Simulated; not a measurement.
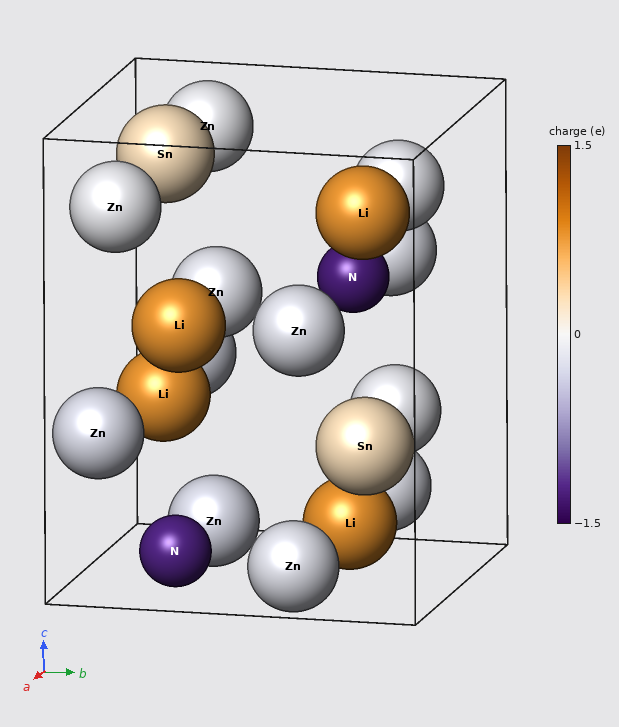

Spheres-only drawing of the structure, looking slightly off an axis. Atoms at the boundary of the simulation cell (the box) are drawn once for each face, edge or corner they touch. The atoms of this Li2Zn4SnN cell are coloured by their Bader charge.

The calculation used DFT, PAW plane waves, PBE, with E_cut = 420 eV, the zone sampled with 3×3×3 points, Fermi-Dirac smearing of 0.1 eV, no spin polarisation. The pressure of the cell is 25 GPa.

Question: Which way does the charge move?

Answer: Most positive: Li; most negative: N. Charges: about Li +0.8 e; Zn -0.2 to -0.1 e; Sn +0.3 e; N -1.2 e.

The structure is a generated cell, made by substituting some atoms of a known structure, with the atoms shaken; no relaxation was done. It was run through an electronic-structure code as a DFT input.

At this level of theory the cell isn't at rest (compressed, at 25 GPa and forces up to 10.0 eV/Å), so its distances can differ from those at equilibrium, the more so the softer the solid.

Cost: the run behind this (16 atoms in its input) needed 2.4 min of wall time on 2 threads (processor not recorded). The program was a development build.
